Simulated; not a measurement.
# C2H4OSi: what the fields show

The calculation's input:

```
crystal:
  periodic: [false, false, false]
  atoms:
    - {symbol: C, position_ang: [-0.660030, 0.775696, -0.483416]}
    - {symbol: C, position_ang: [0.231507, 0.827970, 0.520582]}
    - {symbol: Si, position_ang: [0.438377, -0.950254, 0.144236]}
    - {symbol: O, position_ang: [-0.745066, -0.496278, -1.010292]}
    - {symbol: H, position_ang: [-1.300842, 1.528724, -0.935940]}
    - {symbol: H, position_ang: [0.517395, 1.671814, 1.124048]}
    - {symbol: H, position_ang: [1.681928, -1.437625, -0.499978]}
    - {symbol: H, position_ang: [-0.071069, -1.977148, 1.084958]}
basis:
  gaussian: {orbitals: def2-TZVPP}
hamiltonian: {xc: pbe0, dispersion: d4}
output: {orbitals: {seedname: orbitals}}
```

Command:

```sh
dft run in.yaml --threads 2 --pin off --events-out ev --progress --plain --max-ram 4352MiB
```

Geometry: PBE0-D4/def2-TZVP.

Computed with an electronic-structure code, RKS PBE0-D4/def2-TZVPP.

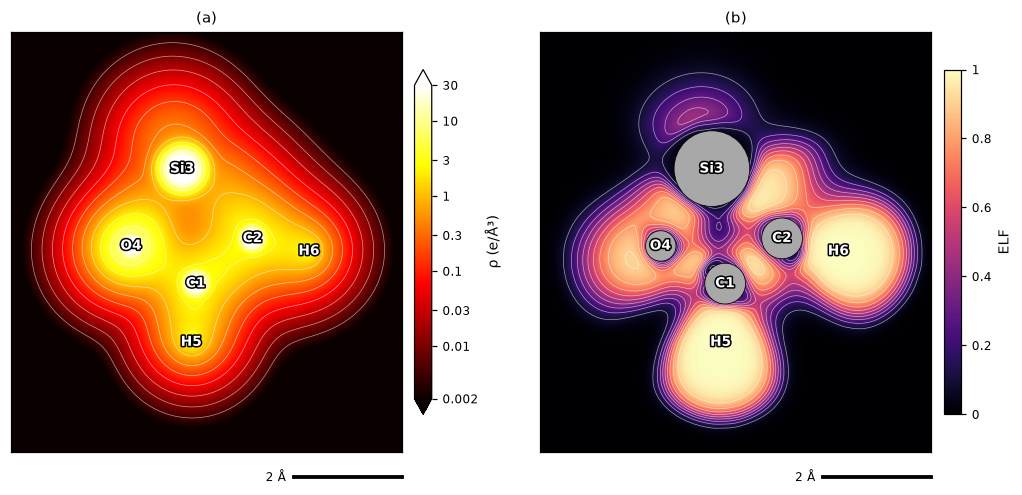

Figure 1. (a) electron density; (b) ELF on the plane of atoms C1, C2 and H6. Grey discs cover the atomic cores in the ELF map.

### Describe what can be read from this map.

The plane passes through C, Si, O and H nuclei. C–C (1.34 Å): ρ at the midpoint is about 2.3 e/Å³; the ELF peaks at about 0.95 between the atoms (a short, multiple covalent bond). C–O (1.38 Å): ρ is about 2.2 e/Å³ halfway, with its minimum of 1.9 e/Å³ about 0.5 Å from C; the ELF peaks at about 0.85 between the atoms; a polar covalent bond. Si–O (1.71 Å): ρ at the midpoint is about 1.1 e/Å³; the ELF peaks at about 0.85 between the atoms: a polar covalent bond. C–Si (1.83 Å): ρ is about 0.96 e/Å³ halfway; the ELF peaks at about 0.90 between the atoms; localised, covalent bonding. C–H (1.08 Å): ρ at the midpoint is about 2 e/Å³; the ELF climbs to about 1 towards the hydrogen, as it does in any bond to H (a covalent bond by its length). The ELF also peaks beside O4, away from the bonds: lone-pair regions.

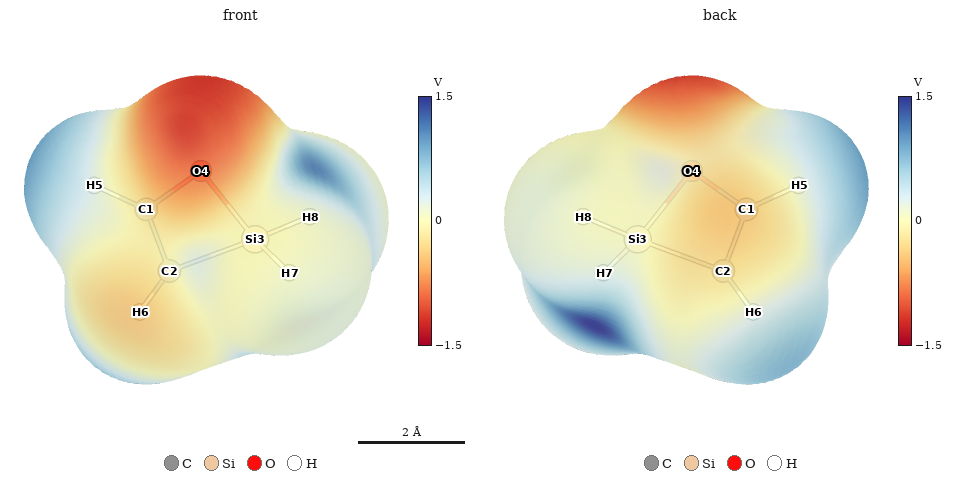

Figure 2. The electrostatic potential painted on the density surface at 0.001 e/bohr³, seen from the front and from behind; red is negative and blue positive.

### Where is the surface potential most negative and most positive?

The most negative region (about −1.2 V, or −28 kcal/mol for a unit charge) lies over O4, the most positive (about +1.4 V, or +32 kcal/mol for a unit charge) over Si3. O4 is a likely acceptor of a hydrogen bond.

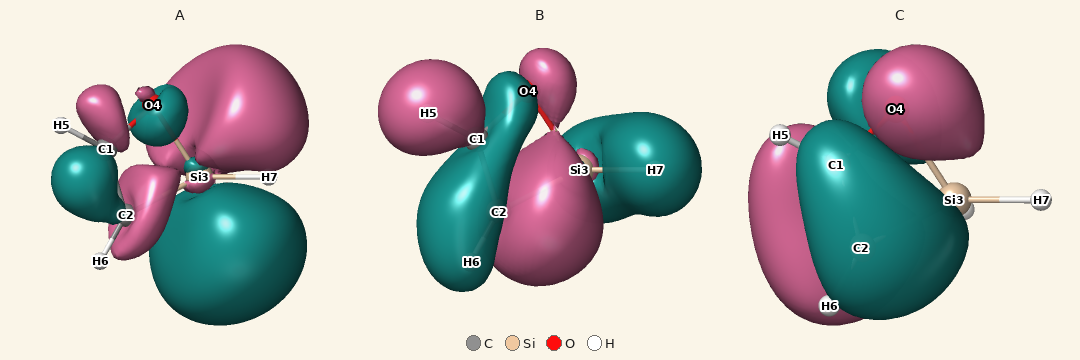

Figure 3. Three frontier orbitals at ±0.08 Å⁻³ᐟ² (teal and pink are the two phases), in no order.

### Order the three orbitals by energy and name them.

B is the HOMO−1 (−8.96 eV). It lies mainly on C2 (about 35 %), Si3 (about 25 %), C1 (about 10 %) and H5 (about 5 %). C is the HOMO (−7.03 eV). It lies mainly on C2 (about 40 %), O4 (about 30 %) and C1 (about 20 %). A is the LUMO (−0.26 eV). Its weight (Hirshfeld) is mainly on Si3 (about 65 %), H8 (about 10 %), H7 (about 10 %), O4 (about 5 %) and C2 (about 5 %).

### What is the HOMO–LUMO gap?

6.77 eV between the orbital energies.

Run time: the PBE0-D4/def2-TZVPP single point behind this (8 atoms in its input) needed 3 s (wall time) on 2 threads of Arm Neoverse V1. The host was shared with other jobs. The program was a development build.
